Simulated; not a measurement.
# Wannier-function calculation, with input and output: TlAgS₂

The run: Wannier-function calculation of TlAgS₂ (P-4m2, 4 atoms in the cell). Method and program: maximally localised Wannier functions of PBE bands, plane waves, PAW, no spin polarisation.

The structure was built on a prototype by a generator; it need not be a known phase. The geometry comes from this level: r2SCAN. It belongs to a series of runs on one base structure; here: metal d and anion p, disentangled.

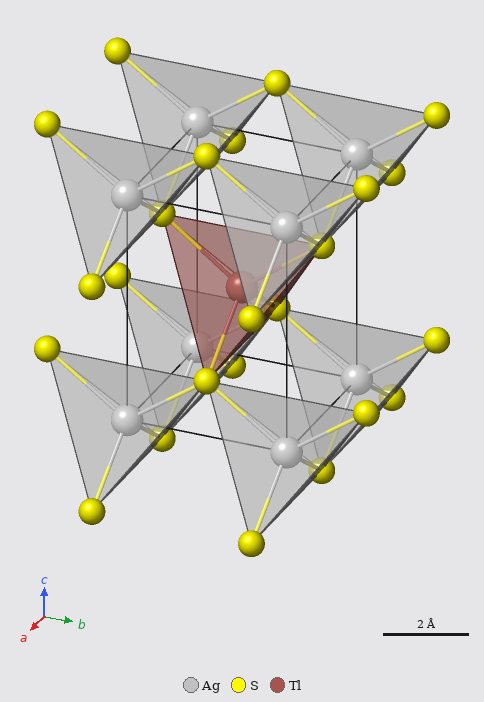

**Figure 1.** The input geometry (polyhedral view of the cell of the calculation, seen at an oblique angle; polyhedra are completed across the faces of the cell). An atom can appear more than once, as a periodic image.

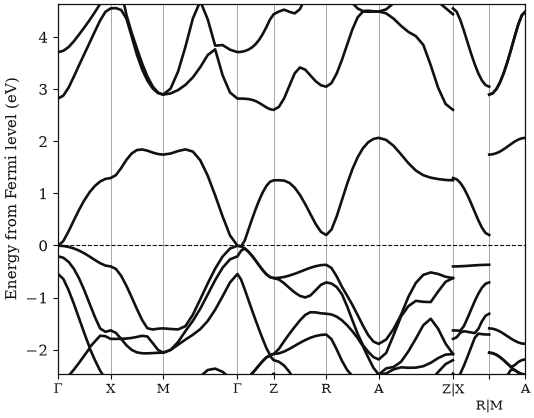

**Figure 2.** Band structure along Γ–X–M–Γ–Z–R–A–Z|X–R|M–A, with energies from the Fermi level.

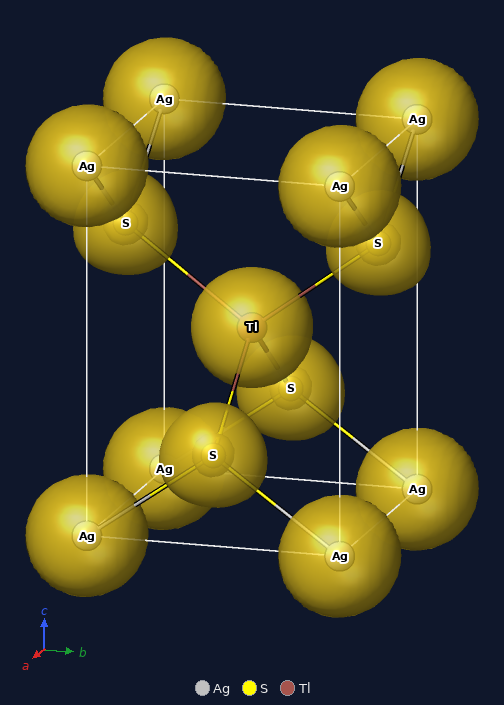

**Figure 3.** Isosurface of the valence charge density (pseudo) at 0.8 e/Å³ (yellow), seen slightly off an axis. Sticks mark near contacts. The outline is the cell set on symmetry axes. At this value the density breaks into separate islands; it holds about 65 % of the electrons treated as valence (semicore included). It is pinched off along the Ag–S (2.54 Å) and Tl–S (2.58 Å) contacts. On the grid the lowest density along these lines, outside the cores, is 0.4 e/Å³ (Ag–S, 2.54 Å) and 0.44 e/Å³ (Tl–S, 2.58 Å). In a PAW calculation such maps are meaningful between the atoms, not at the nuclei.

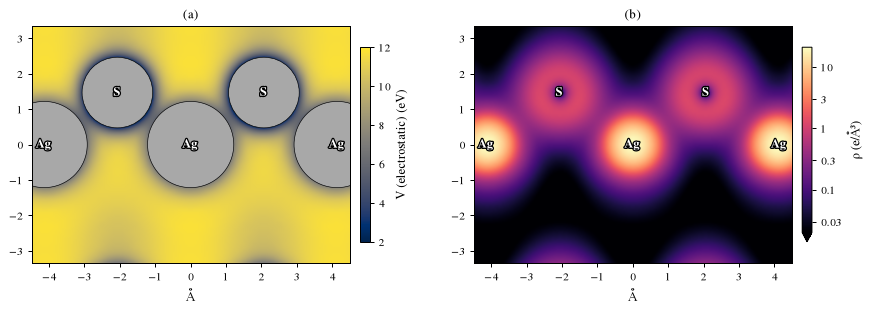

**Figure 4.** (a) electrostatic potential (local pseudopotential plus Hartree) felt by an electron; (b) valence pseudo-density on the (100) plane of the conventional cell. Grey discs, where drawn, cover atomic cores. The section cuts through Ag and S sites. Ag–S (2.54 Å): ρ is about 0.4 e/Å³ halfway. Away from the nuclei the density in this plane falls to 0.01 e/Å³ at its lowest. Outside the cores the potential energy rises away from the atoms and is highest about 2.2 Å from the nearest atoms; outside the discs it spans about 9 eV, and its zero is arbitrary.

The input that produced these results follows, with the program's output.

## The input
```yaml
crystal:
  lattice:
    - [4.1384415721, 0.0, 0.0]
    - [0.0, 4.1384415721, 0.0]
    - [0.0, 0.0, 6.0023384835]
  atoms:
    - { symbol: Ag, position: [0.0, 0.0, 0.0] }
    - { symbol: S, position: [0.0, 0.5, 0.2445828669] }
    - { symbol: Tl, position: [0.5, 0.5, 0.5] }
    - { symbol: S, position: [0.5, 0.0, 0.7554171331] }
kpoints:
  mp_grid: { grid: [6, 6, 4] }
  band_path:
    path:
      - [[0.0, 0.0, 0.0], [-2.81912583304e-52, 0.5, 3.467260841676e-69], [0.5, 0.5, 2.229816918737e-34], [0.0, 0.0, 0.0], [2.285746151903e-53, 2.472454245622e-85, 0.5], [2.285746151903e-53, 0.5, 0.5], [0.5, 0.5, 0.5], [2.285746151903e-53, 2.472454245622e-85, 0.5]]
      - [[-2.81912583304e-52, 0.5, 3.467260841676e-69], [2.285746151903e-53, 0.5, 0.5]]
      - [[0.5, 0.5, 2.229816918737e-34], [0.5, 0.5, 0.5]]
    npoints: 10
hamiltonian:
  xc: pbe
scf:
  occupations: { method: fermi_dirac, width: 0.02 }
  n_extra_bands: 11
output:
  forces: false
  stress: false
  eigenvalues: true
  wannier:
    kmesh: [4, 4, 4]
    projections: [{ species: Ag, l: d, shell: 4 }, { species: S, l: p, shell: 3 }]
    minimise: true
    write_hr: true
    conv_tol: 1.0e-08
    max_iter: 3000
    disentanglement: { window: [-3.06, 15.94], frozen_window: [1.44, 7.94] }
  write_density: true
  write_potential: true
  elf: true
  volumetric_format: npy
```

## File wannier.win
```
! dft wannier90 interface
! projections by site (counted from 0) and shell: 0 4D, 1 3P, 3 3P
! states of the run's bands (counted from 1): 1-32
num_bands = 32
num_wann  = 11
num_iter  = 2000
conv_tol = 1e-8
conv_window = 5
dis_win_min = -3.06
dis_win_max = 15.94
dis_froz_min = 1.44
dis_froz_max = 7.94
dis_num_iter = 10000
guiding_centres = true
write_hr = true

begin unit_cell_cart
Ang
             4.1384415721                      0.0                      0.0
                      0.0             4.1384415721                      0.0
                      0.0                      0.0             6.0023384835
end unit_cell_cart

begin atoms_frac
Ag                       0.0                      0.0                      0.0
S                        0.0                      0.5             0.2445828669
Tl                       0.5                      0.5                      0.5
S                        0.5                      0.0             0.7554171331
end atoms_frac

mp_grid = 4 4 4
```

Launch command:
```bash
dft run input.yaml --threads 4 --pin off --max-ram 3686MiB --backend cpu --events-out ev --progress --plain --runs-dir out
```

## Output
```
scf.n_extra_bands = 11 over 22 filled bands (N_el = 44.0): the run solves 33 bands
Engine: dft, aarch64-unknown-linux-gnu
Pseudopotentials: kind: paw
Pseudopotential: Ag, paw, valence charge 19, recommended cutoff 420 eV (normal), Ag.paw
Pseudopotential: S, paw, valence charge 6, recommended cutoff 420 eV (normal), S.paw
Pseudopotential: Tl, paw, valence charge 13, recommended cutoff 420 eV (normal), Tl.paw
Functional definition: PBE
  parameter kappa = 0.804
  parameter beta = 0.06672455060314922
  exchange = pbe_x(kappa = kappa, mu = beta*pi^2/3)
  correlation = pbe_c(beta = beta)
Crystal: 4 atoms, lattice volume = 102.800 Å³
Basis set: ecut = 420 eV, 1981 PW (Γ)
Bands: 33, of which v1, the nominal top of the filled ones, is band 22 counted from 1 (21 counted from 0)
Symmetry: 8 space group operations
Space group: P-4m2 (ITA 115), of the structure as read, at distance tolerance 4.7e-5 Å
k-points: 30 of 144 (time reversal used)
Non-local potential: Ag, projectors of the file, l = 0: 3, l = 1: 2, l = 2: 2, l = 3: 1
Non-local potential: S, projectors of the file, l = 0: 2, l = 1: 2, l = 2: 2
Non-local potential: Tl, projectors of the file, l = 0: 2, l = 1: 2, l = 2: 2, l = 3: 1
PAW form: soft (Blöchl's): semilocal exchange-correlation on the pseudo side does not see the compensation charge
PAW one-centre angular grid: Ag, 590 points (default); XC on 64 Gauss nodes
PAW one-centre angular grid: S, 110 points (default); XC on 64 Gauss nodes
PAW one-centre angular grid: Tl, 590 points (default); XC on 64 Gauss nodes
Initial density: superposition of atomic densities (neutral atoms: chi_scale 0, normalization atom), corrected by the library's trained network
Initial wavefunctions: pseudopotential atomic-orbital guess
Functional: x = pbe(κ = 0.804, μ = 0.2195149727645171), c = pbe(β = 0.06672455060314922)
SCF iter   1: F=—  HF=-20839.382277 eV  |F-HF|=—  |Δ(HF+E_count)|=         —  Δρ=9.51e-4  dr2=1.04e-3  ethr=1.77e-3  ⟨swp⟩=6.2  Hψ=4540  notcnv=0  defer=27
preconditioner: auto → Resta (q_TF=auto, 2.368 Å⁻¹)  ε∞=3.8  [insulator: Δε(μ)=0.218 eV  Ē_g=13.087 eV  σ=0.020 eV  W_gap=0.56  n_scr=20 (ndim 8)  ℏωp=22.0 eV  f_vac=0.092  D(μ)=0.42/eV (n_scr^D=0)  ε∞_Penn≈3.8]
SCF iter   2: F=—  HF=-20839.383640 eV  |F-HF|=—  |Δ(HF+E_count)|=   1.36e-3  Δρ=5.21e-4  dr2=2.57e-4  ethr=2.35e-6  ⟨swp⟩=2.9  Hψ=2086  notcnv=0  defer=87
SCF iter   3: F=—  HF=-20839.383718 eV  |F-HF|=—  |Δ(HF+E_count)|=   7.80e-5  Δρ=2.45e-4  dr2=9.00e-5  ethr=5.85e-7  ⟨swp⟩=2.5  Hψ=1311  notcnv=0  defer=87
SCF iter   4: F=—  HF=-20839.383782 eV  |F-HF|=—  |Δ(HF+E_count)|=   6.42e-5  Δρ=6.71e-5  dr2=8.08e-6  ethr=2.05e-7  ⟨swp⟩=2.0  Hψ=1184  notcnv=0  defer=87
SCF iter   5: F=—  HF=-20839.383790 eV  |F-HF|=—  |Δ(HF+E_count)|=   7.14e-6  Δρ=2.74e-5  dr2=1.21e-6  ethr=1.84e-8  ⟨swp⟩=2.0  Hψ=1188  notcnv=0  defer=87
SCF iter   6: F=-20839.383792 eV  HF=-20839.383792 eV  |F-HF|=9.75e-8  |Δ(HF+E_count)|=   1.92e-6  Δρ=6.52e-6  dr2=4.94e-8  ethr=2.27e-10  ⟨swp⟩=7.8  Hψ=3976  notcnv=0
SCF 1 converged in 6 iterations: F = -20839.383792 eV  dr2 = 4.94e-8
  greatest PAW one-centre occupation: 1.000 electrons in one spin orbital (limit 2), on the Ag atom at site 0 (counted from 0), in its partial waves of l = 0
NSCF: frozen V_eff on 93 k-points
NSCF: frozen V_eff on 21 k-points
WARN: eigensolver did not converge (k=9): 1 band(s) unlocked after 20 sweeps at ethr=2.23e-12 eV (storage-precision floor; scheduled 1.00e-12 eV) (lowest unlocked band 32, counted from 0; max residual 3.26e-6 eV among the unlocked bands, 3.26e-6 eV over every band; other slots of this pass that fall short are told together in one closing line; warning suppressed until the next SCF loop or pass starts)
the Wannier pass solved 21 of the 64 points of its mesh, and has the states at the others by symmetry: states obtained by the crystal's operations at points that were solved too leave a residual of 4.74e-13 eV (read by the count's bands and the next), within 8.33e-6 eV
NSCF: frozen V_eff on 21 k-points
the Wannier pass solved 21 of the 64 points of its mesh, and has the states at the others by symmetry: states obtained by the crystal's operations at points that were solved too leave a residual of 4.17e-13 eV (read by the count's bands and the next), within 8.33e-6 eV
SCF converged after 6 iterations
Free energy (F): -20839.383792 eV
Harris-Foulkes:  -20839.383792 eV  (|F-HF|=9.75e-8)
Internal energy: -20839.383264 eV  (E = F + TS)
E sigma→0 (E₀):  -20839.383528 eV
Entropy (-TS):   -0.000528 eV (-0.132 meV/atom)
Fermi energy:    6.942620 eV
--- Per-component energies (eV) ---
  E_band       = -433.765831
  E_kinetic    = 1076.861438
  E_local      = -4899.792588  (includes V_loc(G=0)·N_el)
  E_nonlocal   = 456.586389
  E_hartree    = 2092.115594
  E_xc         = -605.850811
  E_vxc        = -547.067139  (∫ρ·V_xc dr)
  E_paw        = -15273.685557  (= ΣΔE_a)
  E_vpaw       = -704.595865  (= ΣTr[D̂ρ^β])
  E_aug_tail   = 0.000351  (compensation charges beyond the density's cutoff)
  E_ewald      = -3685.618080
  E_smearing   = -0.000528  (= −TS)
  E_closure    = 0.000000  (closes the sum)
  Σ components = -20839.383792   (vs F -20839.383792, Δ=0.00e0)
--- Band table (eV; the first three rows and the last of 30) ---
  k-point 0: bands = ["-83.7266", "-47.2451", "-47.2451", "-47.2023", "-6.3712", "-6.0544", "-4.5279", "-4.5279", "-4.3961", "-4.2600", "-3.8057", "0.9763", "2.7729", "2.7729", "2.9264", "3.7696", "3.8893", "4.3165", "4.3165", "6.3950", "6.7336", "6.9379", "6.9379", "9.7608", "10.6519", "12.3539", "12.3539", "12.8641", "14.8827", "16.9937", "16.9937", "17.2729", "17.7062"]
  k-point 1: bands = ["-83.7266", "-47.2451", "-47.2451", "-47.2024", "-6.3130", "-6.0833", "-4.5283", "-4.5283", "-4.3933", "-4.2599", "-3.8867", "0.9935", "2.6993", "2.6993", "3.0110", "3.8888", "3.9701", "4.5619", "4.5619", "5.5115", "6.6545", "6.6545", "7.6337", "9.7131", "10.8034", "12.3581", "12.7310", "12.7310", "14.6263", "16.0041", "16.0041", "16.1414", "17.9458"]
  k-point 2: bands = ["-83.7266", "-47.2451", "-47.2451", "-47.2024", "-6.2160", "-6.1497", "-4.5287", "-4.5287", "-4.3895", "-4.2598", "-3.9681", "1.0095", "2.6366", "2.6366", "3.0739", "3.8884", "4.4841", "4.7421", "4.8596", "4.8596", "6.3166", "6.3166", "8.1923", "9.5439", "11.3782", "11.5808", "13.2475", "13.2475", "14.6328", "14.9078", "15.1465", "15.1465", "17.9525"]
  k-point 29: bands = ["-83.7266", "-47.2458", "-47.2458", "-47.2022", "-6.0551", "-6.0551", "-4.3759", "-4.3700", "-4.3137", "-3.6374", "-3.6374", "0.0770", "2.4214", "2.9459", "3.0724", "3.3277", "3.3277", "4.2668", "4.4657", "4.4657", "4.7558", "5.0543", "9.0072", "11.4305", "11.4305", "12.8402", "13.4080", "13.4080", "14.2740", "14.2857", "15.9502", "18.4172", "18.8764"]
Wannier search: line search 1 of at most 3000: gauge-dependent spread (as the search counts it) 1.3390287 Å², largest recent change 4.3e-1 Å² and fall left 6.6e-4 Å² against conv_tol 1.0e-8 Å², 0 stops escaped
```

## File rho_z.tsv
```
# z_ang	rho[e/angstrom^3]
# format = dft-planar-average/11
# lattice	4.138441572	0.000000000	0.000000000
# lattice	0.000000000	4.138441572	0.000000000
# lattice	0.000000000	0.000000000	6.002338483
# sites	4
# site	47	0.000000000	0.000000000	0.000000000
# site	16	0.000000000	2.069220786	1.468069154
# site	81	2.069220786	2.069220786	3.001169242
# site	16	2.069220786	0.000000000	4.534269329
0.000000	1.133669e0
0.133385	1.070117e0
0.266771	9.030482e-1
0.400156	6.895934e-1
0.533541	4.921878e-1
0.666926	3.530654e-1
0.800312	2.819270e-1
0.933697	2.593516e-1
1.067082	2.555799e-1
1.200468	2.530939e-1
1.333853	2.494354e-1
1.467238	2.478993e-1
1.600624	2.508767e-1
1.734009	2.559309e-1
1.867394	2.589437e-1
2.000779	2.600203e-1
2.134165	2.659807e-1
2.267550	2.881391e-1
2.400935	3.352286e-1
2.534321	4.067661e-1
2.667706	4.921011e-1
2.801091	5.721614e-1
2.934477	6.220451e-1
3.067862	6.220451e-1
3.201247	5.721614e-1
3.334632	4.921011e-1
3.468018	4.067661e-1
3.601403	3.352286e-1
3.734788	2.881391e-1
3.868174	2.659807e-1
4.001559	2.600203e-1
4.134944	2.589437e-1
4.268330	2.559309e-1
4.401715	2.508767e-1
4.535100	2.478993e-1
4.668485	2.494354e-1
4.801871	2.530939e-1
4.935256	2.555799e-1
5.068641	2.593516e-1
5.202027	2.819270e-1
5.335412	3.530654e-1
5.468797	4.921878e-1
5.602183	6.895934e-1
5.735568	9.030482e-1
5.868953	1.070117e0
```

## File v_z.tsv
```
# z_ang	v_es[eV]	v_tot[eV]
# format = dft-planar-average/11
# xc	pbe
# density_cutoff_ev	1680
# datasets	Ag=:simpson_from_first_knot:soft	S=:simpson_from_first_knot:soft	Tl=:simpson_from_first_knot:soft
# lattice	4.138441572	0.000000000	0.000000000
# lattice	0.000000000	4.138441572	0.000000000
# lattice	0.000000000	0.000000000	6.002338483
# sites	4
# site	47	0.000000000	0.000000000	0.000000000
# site	16	0.000000000	2.069220786	1.468069154
# site	81	2.069220786	2.069220786	3.001169242
# site	16	2.069220786	0.000000000	4.534269329
0.000000	4.479205e0	-5.040738e0
0.133385	4.595201e0	-4.889885e0
0.266771	4.923240e0	-4.462816e0
0.400156	5.401184e0	-3.844343e0
0.533541	5.907893e0	-3.185169e0
0.666926	6.229155e0	-2.715924e0
0.800312	6.191966e0	-2.625513e0
0.933697	5.861058e0	-2.871113e0
1.067082	5.420738e0	-3.336693e0
1.200468	5.061659e0	-3.836124e0
1.333853	4.851436e0	-4.191332e0
1.467238	4.731033e0	-4.391217e0
1.600624	4.670140e0	-4.425529e0
1.734009	4.693002e0	-4.291499e0
1.867394	4.865226e0	-4.012196e0
2.000779	5.156339e0	-3.700185e0
2.134165	5.229474e0	-3.705425e0
2.267550	4.784173e0	-4.285964e0
2.400935	3.920321e0	-5.339903e0
2.534321	2.988920e0	-6.492394e0
2.667706	2.248831e0	-7.429420e0
2.801091	1.767634e0	-8.049766e0
2.934477	1.538585e0	-8.347893e0
3.067862	1.538585e0	-8.347893e0
3.201247	1.767634e0	-8.049766e0
3.334632	2.248831e0	-7.429420e0
3.468018	2.988920e0	-6.492394e0
3.601403	3.920321e0	-5.339903e0
3.734788	4.784173e0	-4.285964e0
3.868174	5.229474e0	-3.705425e0
4.001559	5.156339e0	-3.700185e0
4.134944	4.865226e0	-4.012196e0
4.268330	4.693002e0	-4.291499e0
4.401715	4.670140e0	-4.425529e0
4.535100	4.731033e0	-4.391217e0
4.668485	4.851436e0	-4.191332e0
4.801871	5.061659e0	-3.836124e0
4.935256	5.420738e0	-3.336693e0
5.068641	5.861058e0	-2.871113e0
5.202027	6.191966e0	-2.625513e0
5.335412	6.229155e0	-2.715924e0
5.468797	5.907893e0	-3.185169e0
5.602183	5.401184e0	-3.844343e0
5.735568	4.923240e0	-4.462816e0
5.868953	4.595201e0	-4.889885e0
```

## File wannier.spreads.toml
```
omega_i_ang2 = 21.199039109235734
omega_d_ang2 = 0.14493606054477387
omega_od_ang2 = 1.0095007331014232
omega_total_ang2 = 22.353475902881932
least_projectability = 0.18542950834359948
b_vectors_match_mmn = true
n_iter = 40
converged = true
rejected_fitted_steps = 2
dis_converged = true
dis_n_iter = 149
dis_n_moved = 0
dis_level_miss = 0.010706948314927774

[[wannier]]
r = [-0.00005291997554006016, 0.049083328558540334, 0.016726221072547925]
spread = 0.9581232601525594

[[wannier]]
r = [-0.0000506193623036187, -0.049083192256310186, 0.016735880088271333]
spread = 0.9581617435940106

[[wannier]]
r = [0.00010140995579183368, 0.0000007282952450019797, -0.03349609813561981]
spread = 1.026108751404163

[[wannier]]
r = [0.0000014033427639662867, -0.0000004845707135897508, -0.06952044302563437]
spread = 1.0843014572537455

[[wannier]]
r = [-0.0000008085103106925262, -0.00000016947608937264715, 0.06952250762278211]
spread = 1.0843277152107114

[[wannier]]
r = [2.0692209071105374, -0.00000009657649340187211, 4.589804967055113]
spread = 1.9857840686647528

[[wannier]]
r = [0.00000026149616379068727, 2.0692207592824716, 1.4125464187124326]
spread = 1.9861439928739006

[[wannier]]
r = [-0.2843582677508169, 2.069220494979555, 1.7264976847220301]
spread = 3.3176155762393185

[[wannier]]
r = [0.28435785581681855, 2.069221118757406, 1.7264965936991374]
spread = 3.3176162034938983

[[wannier]]
r = [2.0692210476024453, -0.2844304161280556, 4.275806078035592]
spread = 3.317646173767386

[[wannier]]
r = [2.0692205543854714, 0.28443050254511104, 4.275805856960323]
spread = 3.3176469602277727

[[curvature_check]]
after_line_search = 9
omega_tilde_before_ang2 = 1.3375138555011055
krylov_steps = 39
lowest_ritz_value_ang2 = -0.03135265303226545
residual_ang2 = 3.778609220948143e-17
settled = true
first_negative_step = 3
curvature_along_ang2 = -0.010819925535052594
angle_rad = 0.9736633277929894
omega_tilde_after_ang2 = 1.3342461837838073
outcome = "escaped"

[[curvature_check]]
after_line_search = 40
omega_tilde_before_ang2 = 1.154436793646197
krylov_steps = 22
lowest_ritz_value_ang2 = 0.000759082814319671
residual_ang2 = 6.116658575299454e-12
settled = true
outcome = "no-negative-curvature"
```

## Key numbers

```tsv
quantity	value
outcome	converged
space group (tolerance 0.01 Å)	P-4m2 (115)
electrons treated	44
free energy	−20839.3838 eV
total spread of the Wannier functions	22.353 Å²
Fermi energy	6.943 eV
band gap	none (metallic)
hardware	4 threads of Arm Neoverse V2, 24 GiB of memory available, shared host
wall time	11 s (CPU time 43 s)
peak memory	0.48 GiB
```

## Notes

Warnings of the run: the eigensolver left some states unconverged. Spin–orbit coupling is left out, which matters for Tl.
